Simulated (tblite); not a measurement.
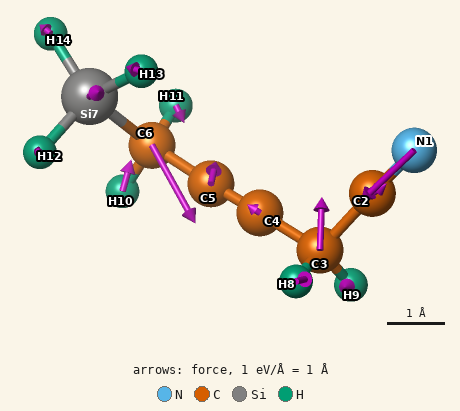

Starting geometry of C5H7NSi with the computed forces as purple arrows. The picture is a ball-and-stick view, seen from a free direction.

The calculation used GFN2-xTB geometry optimisation, gas phase in tblite 0.8.0. 

### What follows when this structure is relaxed?

It isn't relaxed: the largest force vector, on C6, is 1.66 eV/Å. The final displacements have little in common with the starting forces (cosine between the two patterns 0.15). H13 moves most after the best rigid fit: 0.63 Å. By element the largest moves are H 0.63 Å, C 0.14 Å, N 0.10 Å, Si 0.07 Å. Near-neighbour distances that change, for instance: C5–C6 1.487 → 1.440 Å, C2–C3 1.477 → 1.445 Å, C6–Si7 1.884 → 1.915 Å, C3–C4 1.481 → 1.456 Å. Among the angles between lasting bonds that change: C5–C6–Si7 105.8° → 112.0°, H8–C3–H9 115.0° → 108.9°, C4–C3–H9 105.0° → 110.3°. Among other motions, groups turn about C6–Si7 by about 25°. The energy falls by 4.98 kcal/mol in 80 geometry steps. Cost: 1.6 s on 1 thread of Intel(R) Xeon(R) Processor @ 2.50GHz (shared host).
